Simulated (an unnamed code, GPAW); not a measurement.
## Optical response of NaTaS3 (model structure)

Aim: the dielectric function of NaTaS3 (model structure), and the optical constants that follow from it. The cell was made here by substitution or stacking, whether or not such a phase is known. It was built so: All K replaced by Na and O replaced by S in the Pm-3m structure of KTaO3. The cell is first relaxed with the unnamed code.

Method: DFT, PBE, plane-wave PAW (GPAW data sets), scalar-relativistic, RPA, optical limit, in GPAW 26.7.0.

### 1. The starting structure

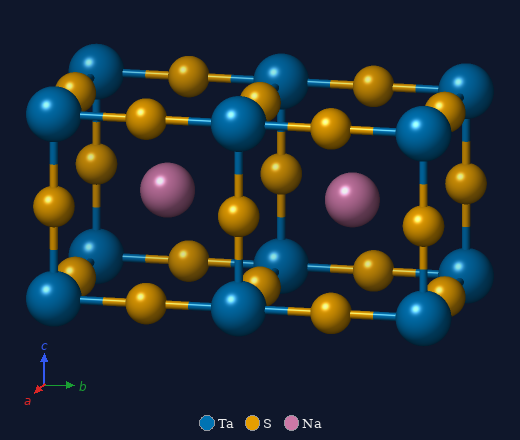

The starting structure, seen slightly off an axis (tantalum blue, sulfur orange, sodium pink). 1×2×1 cells are drawn. Some periodic images of atoms are drawn too.

Coordinates:

```cif
data_structure
_symmetry_space_group_name_H-M 'P 1'
_symmetry_Int_Tables_number 1
_cell_length_a 4.4912
_cell_length_b 4.4912
_cell_length_c 4.4912
_cell_angle_alpha 90.000
_cell_angle_beta 90.000
_cell_angle_gamma 90.000
_cell_volume 90.59
loop_
_atom_site_label
_atom_site_type_symbol
_atom_site_fract_x
_atom_site_fract_y
_atom_site_fract_z
_atom_site_occupancy
Ta1 Ta 0.00000 0.00000 0.00000 1
S2 S 0.00000 0.00000 0.50000 1
S3 S 0.00000 0.50000 0.00000 1
S4 S 0.50000 0.00000 0.00000 1
Na5 Na 0.50000 0.50000 0.50000 1
```

### 2. Relaxation

Spectra hang on bond lengths, so the cell is first brought to its minimum.

This step: DFT, PBE, plane-wave PAW, default files, scalar-relativistic, relaxation (unnamed code).

input.yaml reads:

```yaml
crystal:
  lattice:
    - [4.49120298, 0.0, 0.0]
    - [0.0, 4.49120298, 0.0]
    - [0.0, 0.0, 4.49120298]
  atoms:
    - { symbol: Ta, position: [0.0, 0.0, 0.0] }
    - { symbol: S, position: [0.0, 0.0, 0.5] }
    - { symbol: S, position: [0.0, 0.5, 0.0] }
    - { symbol: S, position: [0.5, 0.0, 0.0] }
    - { symbol: Na, position: [0.5, 0.5, 0.5] }
kpoints:
  mp_grid: { grid: [5, 5, 5] }
scf:
  occupations: { method: fermi_dirac, width: 0.05 }
hamiltonian:
  xc: pbe
output:
  forces: true
  stress: true
relax:
  f_tol: 0.02
  max_steps: 50
  cell: {}
```

The run is started by

```sh
$ dft run input.yaml --threads 1 --pin off --max-ram 4096MiB --backend cpu --events-out ev --progress --plain --runs-dir out
```

Numbers of over 12 decimals in the logs are rounded to 6 here.

Log:

```text
Engine: dft, x86_64-unknown-linux-gnu
Pseudopotentials: kind: paw
Pseudopotential: Ta, paw, valence charge 13, recommended cutoff 420 eV (normal), Ta.paw
Pseudopotential: S, paw, valence charge 6, recommended cutoff 420 eV (normal), S.paw
Pseudopotential: Na, paw, valence charge 9, recommended cutoff 420 eV (normal), Na.paw
Functional definition: PBE
  parameter kappa = 0.804
  parameter beta = 0.066725
  exchange = pbe_x(kappa = kappa, mu = beta*pi^2/3)
  correlation = pbe_c(beta = beta)
Crystal: 5 atoms, lattice volume = 90.592 Å³
Basis set: ecut = 420 eV, 1791 PW (Γ), exchange–correlation on 64×64×64 points (8 copies of the dense FFT grid, shifted against one another)
Bands: 25, of which v1, the nominal top of the filled ones, is band 20 counted from 1 (19 counted from 0)
Symmetry: 48 space group operations
Space group: Pm-3m (ITA 221), of the structure as read, at distance tolerance 4.5e-5 Å
k-points: 10 of 125
Non-local potential: Ta, projectors of the file, l = 0: 3, l = 1: 2, l = 2: 2, l = 3: 1
Non-local potential: S, projectors of the file, l = 0: 2, l = 1: 2, l = 2: 2
Non-local potential: Na, projectors of the file, l = 0: 3, l = 1: 2, l = 2: 1
PAW form: soft (Blöchl's): semilocal exchange-correlation on the pseudo side does not see the compensation charge
PAW one-centre angular grid: Ta, 590 points (default); XC on 64 Gauss nodes
PAW one-centre angular grid: S, 110 points (default); XC on 64 Gauss nodes
PAW one-centre angular grid: Na, 110 points (default); XC on 64 Gauss nodes
Initial density: superposition of atomic densities (neutral atoms: chi_scale 0, normalization atom), corrected by the library's trained network
Initial wavefunctions: pseudopotential atomic-orbital guess
Functional: x = pbe(κ = 0.804, μ = 0.219515), c = pbe(β = 0.066725)
SCF iter   1: F=—  HF=-14127.506786 eV  |F-HF|=—  |Δ(HF+E_count)|=         —  Δρ=2.62e-3  dr2=7.84e-3  ethr=1.77e-3  ⟨swp⟩=6.4  Hψ=1254  notcnv=0
preconditioner: auto → Kerker (q_TF=auto, 2.381 Å⁻¹)  [metal: Δε(μ)=0.092 eV  Ē_g=8.923 eV  σ=0.050 eV  W_gap=0.42  n_scr=18 (ndim 8)  ℏωp=19.1 eV  f_vac=0.000  D(μ)=3.03/eV (n_scr^D=26)]
SCF iter   2: F=—  HF=-14127.502823 eV  |F-HF|=—  |Δ(HF+E_count)|=   3.96e-3  Δρ=1.40e-3  dr2=2.61e-3  ethr=1.96e-5  ⟨swp⟩=1.7  Hψ=403  notcnv=0
SCF iter   3: F=—  HF=-14127.502902 eV  |F-HF|=—  |Δ(HF+E_count)|=   7.83e-5  Δρ=3.22e-4  dr2=2.10e-4  ethr=6.52e-6  ⟨swp⟩=2.1  Hψ=339  notcnv=0
SCF iter   4: F=—  HF=-14127.502919 eV  |F-HF|=—  |Δ(HF+E_count)|=   1.73e-5  Δρ=1.57e-4  dr2=7.06e-5  ethr=5.25e-7  ⟨swp⟩=2.0  Hψ=343  notcnv=0
SCF iter   5: F=—  HF=-14127.503369 eV  |F-HF|=—  |Δ(HF+E_count)|=   4.50e-4  Δρ=5.98e-5  dr2=6.46e-6  ethr=1.76e-7  ⟨swp⟩=2.0  Hψ=342  notcnv=0
SCF iter   6: F=—  HF=-14127.503368 eV  |F-HF|=—  |Δ(HF+E_count)|=   1.67e-6  Δρ=1.99e-5  dr2=5.10e-7  ethr=1.61e-8  ⟨swp⟩=2.0  Hψ=378  notcnv=0
SCF iter   7: F=-14127.503368 eV  HF=-14127.503368 eV  |F-HF|=1.83e-8  |Δ(HF+E_count)|=   3.92e-8  Δρ=6.16e-6  dr2=4.42e-8  ethr=2.50e-10  ⟨swp⟩=4.9  Hψ=871  notcnv=0
SCF 1 converged in 7 iterations: F = -14127.503368 eV  dr2 = 4.42e-8
  greatest PAW one-centre occupation: 1.000 electrons in one spin orbital (limit 2), on the Ta atom at site 0 (counted from 0), in its partial waves of l = 0
relax step   1: F+E_penalty+E_count = -14127.50336760 eV  Δ(F+E_penalty+E_count) = +0.000e0 eV  max|allowed force component| = 2.250e-29 eV/Å  Δτ_max = 0.0000 Å  P = +29.115 GPa  Ω = 90.592 Å³  (7 SCF iters, dr2 threshold 1.00e-7 eV, accepted)
Crystal: 5 atoms, lattice volume = 104.497 Å³
Basis set: ecut = 420 eV, 2007 PW (Γ), exchange–correlation on 64×64×64 points (8 copies of the dense FFT grid, shifted against one another)
Initial density: handed on by an earlier stage of this run
Initial wavefunctions: those handed on with the density
iter 1 solved again at ethr=1.05e-3 eV; its pass at ethr=3.10e-3 eV (dr2=4.19e-1 eV) is discarded
SCF iter   1: F=—  HF=-14129.092909 eV  |F-HF|=—  |Δ(HF+E_count)|=         —  Δρ=1.24e-2  dr2=4.13e-1  ethr=1.05e-3  ⟨swp⟩=1.0  Hψ=1418  notcnv=0
preconditioner: auto → LDOS  [metal: Δε(μ)=0.073 eV  Ē_g=8.355 eV  σ=0.050 eV  W_gap=0.34  n_scr=26 (ndim 8)  ℏωp=17.8 eV  f_vac=0.040  D(μ)=3.27/eV (n_scr^D=26)  β→1.0]
SCF iter   2: F=—  HF=-14129.142300 eV  |F-HF|=—  |Δ(HF+E_count)|=   4.94e-2  Δρ=1.68e-2  dr2=7.17e-1  ethr=1.03e-3  ⟨swp⟩=3.3  Hψ=614  notcnv=0
SCF iter   3: F=—  HF=-14128.984189 eV  |F-HF|=—  |Δ(HF+E_count)|=   1.58e-1  Δρ=1.51e-3  dr2=2.12e-3  ethr=1.03e-3  ⟨swp⟩=3.0  Hψ=519  notcnv=0  defer=2
SCF iter   4: F=—  HF=-14128.984733 eV  |F-HF|=—  |Δ(HF+E_count)|=   5.44e-4  Δρ=4.70e-4  dr2=1.98e-4  ethr=5.30e-6  ⟨swp⟩=2.2  Hψ=426  notcnv=0  defer=3
SCF iter   5: F=—  HF=-14128.985258 eV  |F-HF|=—  |Δ(HF+E_count)|=   5.25e-4  Δρ=1.33e-4  dr2=1.02e-5  ethr=4.96e-7  ⟨swp⟩=2.0  Hψ=437  notcnv=0  defer=3
SCF iter   6: F=-14128.985265 eV  HF=-14128.985264 eV  |F-HF|=9.78e-7  |Δ(HF+E_count)|=   5.93e-6  Δρ=2.49e-5  dr2=1.99e-7  ethr=1.25e-9  ⟨swp⟩=3.2  Hψ=1044  notcnv=0
SCF 2 converged in 6 iterations: F = -14128.985265 eV  dr2 = 1.99e-7
  greatest PAW one-centre occupation: 0.999 electrons in one spin orbital (limit 2), on the Na atom at site 4 (counted from 0), in its partial waves of l = 0
relax step   2: F+E_penalty+E_count = -14128.98526507 eV  Δ(F+E_penalty+E_count) = -1.482e0 eV  max|allowed force component| = 7.910e-29 eV/Å  Δτ_max = 0.0000 Å  P = +7.441 GPa  Ω = 104.497 Å³  energy of the carried Pulay correction = -1.904e-3 eV  (6 SCF iters, dr2 threshold 5.00e-7 eV, accepted)
Crystal: 5 atoms, lattice volume = 110.299 Å³
Basis set: ecut = 420 eV, 2109 PW (Γ), exchange–correlation on 64×64×64 points (8 copies of the dense FFT grid, shifted against one another)
iter 1 solved again at ethr=1.11e-4 eV; its pass at ethr=3.10e-3 eV (dr2=4.46e-2 eV) is discarded
SCF iter   1: F=—  HF=-14129.159042 eV  |F-HF|=—  |Δ(HF+E_count)|=         —  Δρ=4.06e-3  dr2=4.41e-2  ethr=1.11e-4  ⟨swp⟩=1.0  Hψ=1390  notcnv=0
preconditioner: auto → LDOS  [metal: Δε(μ)=0.066 eV  Ē_g=7.992 eV  σ=0.050 eV  W_gap=0.31  n_scr=26 (ndim 8)  ℏωp=17.3 eV  f_vac=0.030  D(μ)=3.26/eV (n_scr^D=26)  β→1.0]
SCF iter   2: F=—  HF=-14129.196049 eV  |F-HF|=—  |Δ(HF+E_count)|=   3.70e-2  Δρ=9.08e-3  dr2=2.30e-1  ethr=1.10e-4  ⟨swp⟩=3.2  Hψ=616  notcnv=0  recentre
SCF iter   3: F=—  HF=-14129.148794 eV  |F-HF|=—  |Δ(HF+E_count)|=   4.73e-2  Δρ=1.27e-3  dr2=4.66e-3  ethr=1.10e-4  ⟨swp⟩=3.0  Hψ=572  notcnv=0  defer=3
SCF iter   4: F=—  HF=-14129.147735 eV  |F-HF|=—  |Δ(HF+E_count)|=   1.06e-3  Δρ=1.94e-4  dr2=2.89e-5  ethr=1.16e-5  ⟨swp⟩=2.1  Hψ=365  notcnv=0  defer=3
SCF iter   5: F=—  HF=-14129.147944 eV  |F-HF|=—  |Δ(HF+E_count)|=   2.09e-4  Δρ=6.89e-5  dr2=4.92e-6  ethr=7.22e-8  ⟨swp⟩=2.0  Hψ=402  notcnv=0  defer=3
SCF iter   6: F=-14129.147946 eV  HF=-14129.147946 eV  |F-HF|=1.12e-7  |Δ(HF+E_count)|=   1.96e-6  Δρ=1.55e-5  dr2=3.03e-7  ethr=1.25e-9  ⟨swp⟩=3.0  Hψ=983  notcnv=0
SCF 3 converged in 6 iterations: F = -14129.147946 eV  dr2 = 3.03e-7
relax step   3: F+E_penalty+E_count = -14129.14794626 eV  Δ(F+E_penalty+E_count) = -1.627e-1 eV  max|allowed force component| = 5.272e-30 eV/Å  Δτ_max = 0.0000 Å  P = +1.835 GPa  Ω = 110.299 Å³  energy of the carried Pulay correction = -2.621e-3 eV  (6 SCF iters, dr2 threshold 5.00e-7 eV, accepted)
[...]
relax step   4: F+E_penalty+E_count = -14129.16010667 eV  Δ(F+E_penalty+E_count) = -1.216e-2 eV  max|allowed force component| = 8.309e-30 eV/Å  Δτ_max = 0.0000 Å  P = -0.331 GPa  Ω = 113.042 Å³  energy of the carried Pulay correction = -2.946e-3 eV  (6 SCF iters, dr2 threshold 5.00e-7 eV, accepted)
[...]
relax step   5: F+E_penalty+E_count = -14129.16061451 eV  Δ(F+E_penalty+E_count) = -5.078e-4 eV  max|allowed force component| = 1.146e-29 eV/Å  Δτ_max = 0.0000 Å  P = -0.011 GPa  Ω = 112.614 Å³  energy of the carried Pulay correction = -2.896e-3 eV  (4 SCF iters, dr2 threshold 2.74e-7 eV, accepted)
[...]
relax step   6: F+E_penalty+E_count = -14129.16682302 eV  Δ(F+E_penalty+E_count) = -6.209e-3 eV  max|allowed force component| = 2.318e-29 eV/Å  Δτ_max = 0.0000 Å  P = +0.056 GPa  Ω = 112.614 Å³  stress off target by 5.59e-2 GPa  SCF on the basis re-selected at this cell (its energy is not comparable with the rows above)  (7 SCF iters)
[...]
relax step   7: F+E_penalty+E_count = -14129.16682908 eV  Δ(F+E_penalty+E_count) = -6.052e-6 eV  max|allowed force component| = 1.293e-29 eV/Å  Δτ_max = 0.0000 Å  P = +0.000 GPa  Ω = 112.689 Å³  energy of the carried Pulay correction = -6.971e-6 eV  (4 SCF iters, dr2 threshold 7.81e-9 eV, accepted)
iter 1 solved again at ethr=2.30e-8 eV; its pass at ethr=3.10e-3 eV (dr2=9.18e-6 eV) is discarded
SCF iter   1: F=—  HF=-14129.166659 eV  |F-HF|=—  |Δ(HF+E_count)|=         —  Δρ=2.87e-6  dr2=5.33e-9  ethr=2.30e-8  ⟨swp⟩=3.4  Hψ=1946  notcnv=0
preconditioner: auto → LDOS  [metal: Δε(μ)=0.064 eV  Ē_g=7.836 eV  σ=0.050 eV  W_gap=0.30  n_scr=26 (ndim 8)  ℏωp=17.1 eV  f_vac=0.028  D(μ)=3.28/eV (n_scr^D=26)  β→1.0]
SCF iter   2: F=—  HF=-14129.166829 eV  |F-HF|=—  |Δ(HF+E_count)|=   1.70e-4  Δρ=4.24e-6  dr2=3.04e-8  ethr=1.33e-11  ⟨swp⟩=3.0  Hψ=543  notcnv=0
SCF iter   3: F=—  HF=-14129.166829 eV  |F-HF|=—  |Δ(HF+E_count)|=   6.27e-9  Δρ=1.53e-6  dr2=2.97e-9  ethr=1.33e-11  ⟨swp⟩=2.6  Hψ=452  notcnv=0
SCF iter   4: F=—  HF=-14129.166829 eV  |F-HF|=—  |Δ(HF+E_count)|=  4.53e-10  Δρ=8.48e-7  dr2=7.91e-10  ethr=7.43e-12  ⟨swp⟩=2.0  Hψ=384  notcnv=0
SCF iter   5: F=—  HF=-14129.166829 eV  |F-HF|=—  |Δ(HF+E_count)|=  7.09e-11  Δρ=7.55e-7  dr2=4.65e-10  ethr=1.98e-12  ⟨swp⟩=2.0  Hψ=375  notcnv=0
SCF iter   6: F=—  HF=-14129.166829 eV  |F-HF|=—  |Δ(HF+E_count)|=  1.27e-11  Δρ=4.71e-7  dr2=1.82e-10  ethr=1.16e-12  ⟨swp⟩=1.0  Hψ=250  notcnv=0
SCF iter   7: F=-14129.166829 eV  HF=-14129.166829 eV  |F-HF|=3.64e-12  |Δ(HF+E_count)|=  1.82e-11  Δρ=1.66e-7  dr2=2.32e-11  ethr=1.00e-12  ⟨swp⟩=3.8  Hψ=894  notcnv=0
SCF 8 converged in 7 iterations: F = -14129.166829 eV  dr2 = 2.32e-11
relax step   8: F+E_penalty+E_count = -14129.16682908 eV  Δ(F+E_penalty+E_count) = -1.124e-9 eV  max|allowed force component| = 1.198e-29 eV/Å  Δτ_max = 0.0000 Å  P = +0.000 GPa  Ω = 112.689 Å³  stress off target by 1.93e-4 GPa  SCF on the basis re-selected at this cell (its energy is not comparable with the rows above)  (7 SCF iters)
basis re-selected at this cell: Δ(F+E_penalty+E_count) = -1.124e-9 eV, ΔP = -0.000 GPa vs the last step (what re-selecting the basis moved, of the pressure what is left beyond the Pulay correction that the steps carried, after the strain that the cell walked since its last selection, with what the two solves' SCF thresholds leave and, on support functions, any second-order correction that the steps lacked; it is no m [...]
SCF converged after 7 iterations
Free energy (F): -14129.166829 eV
Harris-Foulkes:  -14129.166829 eV  (|F-HF|=3.64e-12)
Internal energy: -14129.141814 eV  (E = F + TS)
E sigma→0 (E₀):  -14129.154321 eV
Entropy (-TS):   -0.025015 eV (-5.003 meV/atom)
Fermi energy:    6.215150 eV
--- Per-component energies (eV) ---
  E_band       = -473.360765
  E_kinetic    = 805.978264
  E_local      = -2810.821607  (includes V_loc(G=0)·N_el)
  E_nonlocal   = 213.527573
  E_hartree    = 1000.739853
  E_xc         = -548.573800
  E_vxc        = -516.089097  (∫ρ·V_xc dr)
  E_paw        = -10460.384687  (= ΣΔE_a)
  E_vpaw       = -167.435785  (= ΣTr[D̂ρ^β])
  E_aug_tail   = 0.000135  (compensation charges beyond the density's cutoff)
  E_ewald      = -2329.607544
  E_smearing   = -0.025015  (= −TS)
  E_closure    = 0.000000  (closes the sum)
  Σ components = -14129.166829   (vs F -14129.166829, Δ=0.00e0)
--- Forces (eV/Å), atoms counted from 1 ---
  atom   1  Ta    -0.00000000     0.00000000    -0.00000000
  atom   2  S      0.00000000     0.00000000     0.00000000
  atom   3  S      0.00000000    -0.00000000    -0.00000000
  atom   4  S      0.00000000     0.00000000     0.00000000
  atom   5  Na    -0.00000000     0.00000000    -0.00000000
  max |Σ_I F_I| component: 1.37e-29 eV/Å
--- Stress (GPa, compression-positive) ---
        0.000193      -0.000000       0.000000
       -0.000000       0.000193       0.000000
        0.000000       0.000000       0.000193
  P = ⅓ Tr σ = 0.0002 GPa (0.002 kbar)
--- Relaxed structure (6 steps of the walk, 6 accepted, 2 SCFs on fresh bases) ---
  F+E_penalty+E_count = -14129.16682908 eV   max|allowed force component| = 1.198e-29 eV/Å   (the final SCF, on the basis selected at the relaxed cell)
  cell:  # Å, volume = 112.6887 Å³
    - [4.830144, 0, 0]
    - [0, 4.830144, 0]
    - [0, 0, 4.830144]
  atoms:
    - { symbol: Ta, position: [0, 0, 0] }
    - { symbol: S, position: [0, 0, 0.5] }
    - { symbol: S, position: [0, 0.5, 0] }
    - { symbol: S, position: [0.5, 0, 0] }
    - { symbol: Na, position: [0.5, 0.5, 0.5] }
```

It took 12 s on 1 thread of Intel Xeon 6975P-C (Granite Rapids), shared host; peak memory 0.43 GiB.

Step by step:

| step | energy less that of the first step (eV) | largest force component (eV/Å) | pressure (GPa) | volume (Å³) |
| --- | --- | --- | --- | --- |
| 1 | 0.0000 | 0.0000 | 29.12 | 90.59 |
| 2 | -1.4819 | 0.0000 | 7.44 | 104.50 |
| 3 | -1.6446 | 0.0000 | 1.83 | 110.30 |
| 4 | -1.6567 | 0.0000 | -0.33 | 113.04 |
| 5 | -1.6572 | 0.0000 | -0.01 | 112.61 |
| 6* | -1.6635 | 0.0000 | 0.06 | 112.61 |
| 7 | -1.6635 | 0.0000 | 0.00 | 112.69 |
| 8* | -1.6635 | 0.0000 | 0.00 | 112.69 |

Relaxation steps marked * repeat the geometry before them on a plane-wave basis chosen anew for their cell, so energy and pressure can jump there.

Forces are held to the 48 operations that the run works with; a distortion that breaks them can't arise in this run.

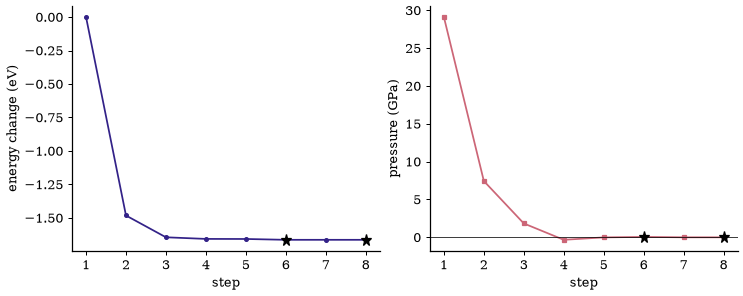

Energy and pressure along the relaxation. Stars mark steps on a basis chosen anew.

| conventional cell, symmetrised | before | after | change |
| --- | --- | --- | --- |
| a (Å) | 4.491 | 4.830 | +7.5 % |
| b (Å) | 4.491 | 4.830 | +7.5 % |
| c (Å) | 4.491 | 4.830 | +7.5 % |
| volume (Å³/atom) | 18.12 | 22.54 | +24.4 % |

Final coordinates:

```
Ta S Na
1.0
     4.83014    0.00000    0.00000
     0.00000    4.83014    0.00000
     0.00000    0.00000    4.83014
Ta S Na
1 3 1
Direct
  0.00000 0.00000 0.00000
  0.00000 0.00000 0.50000
  0.00000 0.50000 0.00000
  0.50000 0.00000 0.00000
  0.50000 0.50000 0.50000
```

The relaxation ends with a pressure of 0.00 GPa.

(Continued in part 2 of 3.)

[Machine, clock and banner lines and Python warnings are left out of the logs.]

[Logs are printed without paths, hosts, clocks, repeated set-up lines and the standing remarks that a program may print on its own settings, such as how far it seeks lower states.]

[Hosts, paths, dates, database ids (printed as entryN), source tags and the programs' standing remarks are cut or masked in the printed files.]
